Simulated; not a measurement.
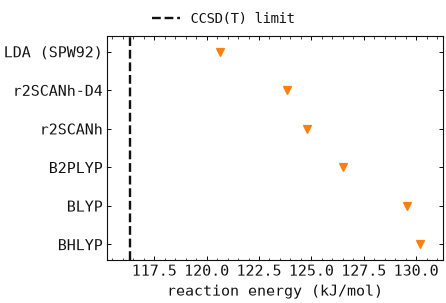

Electronic reaction energy of C₂H₇BOS (CSB(C)O) + CH₄ (C) → C₃H₉BS (CSB(C)C) + H₂O (O) (SMILES in brackets) at several levels (functionals in def2-TZVPP unless a basis is named), isolated molecules at PBE0-D4 triple-zeta geometries, minima by their frequencies, no zero-point or thermal terms. The line is frozen-core CCSD(T) at the basis limit (MP2 extrapolated from triple and quadruple zeta, plus CCSD(T) less MP2 in a smaller set). B2PLYP holds a correlation term that converges slowly with the basis, so part of the distance to the limit is basis error. No dispersion term is added to r2SCANh, B2PLYP, BLYP and BHLYP. The limit lies 4.1 kJ/mol from CCSD(T)/def2-TZVPP, so the line itself is uncertain by a part of that.

### Which level comes closest to the line (CCSD(T) limit), and which misses most?

Closest LDA (SPW92) (120.6 kJ/mol), against 116.4 kJ/mol; farthest BHLYP (130.2 kJ/mol).

### What range do the values span, the line included?

From 116.4 kJ/mol (CCSD(T) limit) to 130.2 kJ/mol (BHLYP).

Note: one conformer of each flexible molecule.
